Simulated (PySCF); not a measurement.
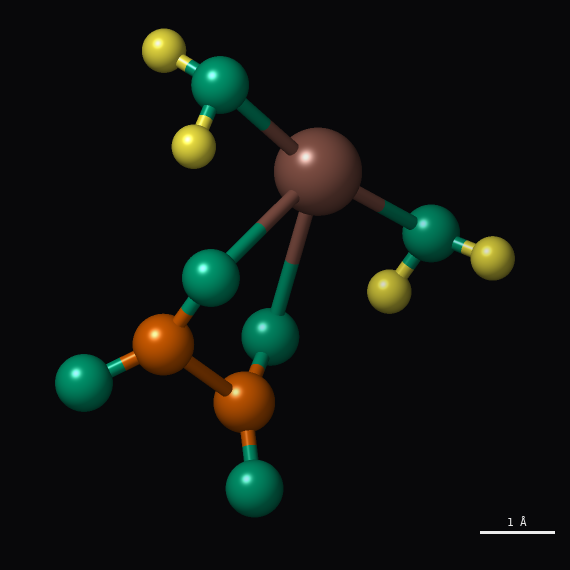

Simulated data, not a measurement (program: PySCF).

Colours: silver brown, oxygen teal, carbon orange, hydrogen yellow.

Charge 0, doublet.

Give the formula.

Answer. C₂H₄AgO₆, 13 atoms: 2 carbon, 4 hydrogen, 1 silver and 6 oxygen.

What is its SMILES?

Answer. O=C1[O][Ag](<-[OH2])(<-[OH2])[O]C1=O

Count the bonded pairs by element.

Answer. 4 C–O, 4 Ag–O, 4 O–H, 1 C–C.

Timing: the PBE0-D3(BJ)/def2-SVP geometry optimisation behind this (13 atoms in its input) needed 7.3 min (wall time) on one thread (processor not recorded).
